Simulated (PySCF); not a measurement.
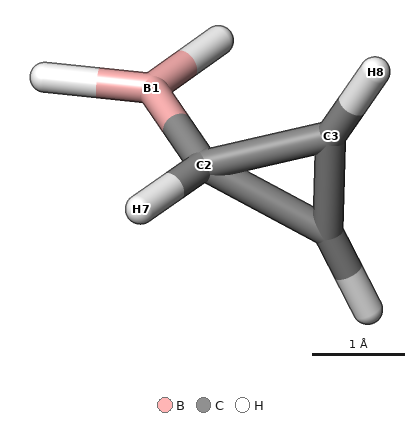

*The structure as given in the input (stick view, seen at a tilt; atoms are numbered from 1 in the order of the input).*

# C₃H₅B: single-point calculation

System: C₃H₅B, SMILES BC1C=C1.
Method: HF/ANO-pVDZ, RHF (PySCF 2.14.0).

The run did not end well. The geometry comes from this level: GFN2-xTB.

Input file (run.py)
```python
from pyscf import gto, scf

mol = gto.Mole()
mol.atom = [
    ('B', (-0.530390, 1.176660, -0.655140)),
    ('C', (0.470150, 0.114350, -0.195300)),
    ('C', (0.017640, -1.327330, 0.094460)),
    ('C', (0.272870, -0.627910, 1.139530)),
    ('H', (-0.181530, 2.065830, -1.331080)),
    ('H', (-1.651510, 1.095770, -0.326530)),
    ('H', (1.513280, 0.198290, -0.507530)),
    ('H', (-0.273060, -2.217230, -0.403650)),
    ('H', (0.362540, -0.478440, 2.185240)),
]
mol.basis = 'ano-pvdz'
mol.verbose = 3
mol.charge = 0
mol.spin = 0
mol.max_memory = 1860
mol.build()

hf = scf.RHF(mol)
hf.kernel()

e_final = hf.e_tot
print('E(%s) = %.9f' % ('HF', e_final))
```

Launch command:
```bash
OMP_NUM_THREADS=1 python run.py
```

Outcome

- outcome: stopped at the time limit
- basis functions: 81
- hardware: 1 thread of Arm Neoverse V1, 24 GiB of memory available, shared host
- wall time: 2.5 min
- peak memory: 0.15 GiB

Diagnosis

The run was cut off by its time limit, so the output is incomplete.
